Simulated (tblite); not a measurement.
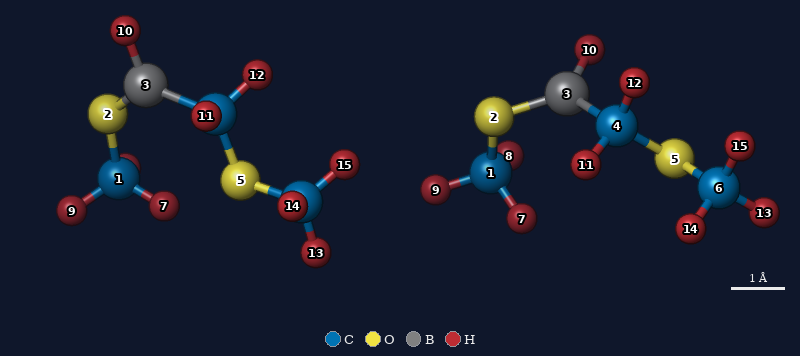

Two geometries of C$_{3}$H$_{9}$BO$_{2}$, drawn at one scale. One is the start of a relaxation, the other its converged end. A ball-and-stick model, seen at a tilt.

Computed with GFN2-xTB geometry optimisation, gas phase (tblite). 

> Which one is relaxed?

The left one is the relaxed one. H10 moves most after the best rigid fit: 1.96 Å. Largest moves by element: H 1.96 Å, O 0.80 Å, B 0.59 Å, C 0.57 Å. Among the contacts that change: O2–B3 1.462 → 1.315 Å, C1–H7 1.117 → 1.088 Å, C6–H14 1.115 → 1.098 Å, O5–C6 1.418 → 1.402 Å. Among the angles between lasting bonds that change: C1–O2–B3 108.4° → 128.0°, O2–B3–C4 119.9° → 129.6°, B3–C4–O5 107.8° → 116.5°. Groups turn about B3–C4 by about 120°, O2–B3 by about 90°, C1–O2 by about 60°. The energy falls by 28.3 kcal/mol in 182 geometry steps. Cost: 1.4 s on 1 thread of Arm Neoverse N1, with other jobs on the host.
